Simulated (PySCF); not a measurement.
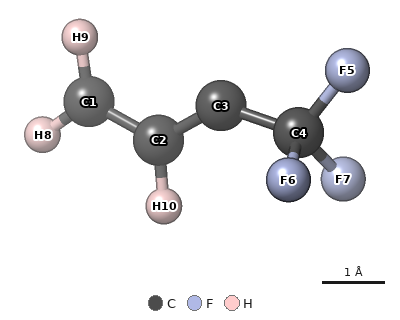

C4H3F3 (multiplicity 3), before the relaxation. The picture is a ball-and-stick view, seen at a tilt.

The start comes from GFN2-xTB.

These are results of PBE0-D3(BJ)/def2-SVP geometry optimisation, gas phase (PySCF), not measurements.

```xyz
10

C     2.0435   -0.4065    0.1392
C     0.8114   -0.1967   -0.4288
C    -0.3294    0.1052    0.2173
C    -1.7124    0.3709   -0.1473
F    -2.5435    0.3833    0.9042
F    -1.8701    1.5659   -0.7665
F    -2.2133   -0.5515   -1.0106
H     2.8978   -0.6471   -0.4648
H     2.1775   -0.3331    1.2028
H     0.7475   -0.2858   -1.5210
```

What does the optimiser find from here?

Answer. The atom that moves furthest after the best rigid fit is H10 (0.57 Å). By element the largest moves are H 0.57 Å, F 0.51 Å, C 0.19 Å. Near-neighbour distances that change, for instance: C2–C3 1.345 → 1.370 Å, C3–C4 1.455 → 1.474 Å, C4–F6 1.355 → 1.336 Å, C1–H8 1.074 → 1.091 Å. Among the angles between lasting bonds that change: C2–C3–C4 136.6° → 134.3°, F6–C4–F7 105.4° → 107.5°. Among other motions, groups turn about C3–C4 by about 45°. Over 14 geometry steps the energy falls by 0.091 eV. The largest force component goes from 1.7 to 0.02 eV/Å.

The structure at the end:

```xyz
10

C     2.0605   -0.3617    0.1225
C     0.7788   -0.3199   -0.3929
C    -0.3001    0.2871    0.1934
C    -1.7172    0.4529   -0.1786
F    -2.5350   -0.0159    0.7657
F    -2.0311    1.7367   -0.3733
F    -1.9933   -0.2068   -1.3144
H     2.8634   -0.8672   -0.4161
H     2.2968    0.1100    1.0788
H     0.5861   -0.8105   -1.3605
```

After the run, drawn alike:

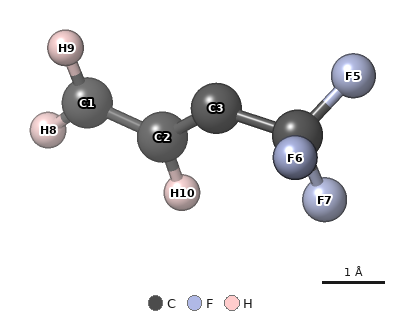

Timing: the PBE0-D3(BJ)/def2-SVP geometry optimisation behind this (10 atoms in its input) took 2.8 min (wall time) on one thread (processor not recorded).
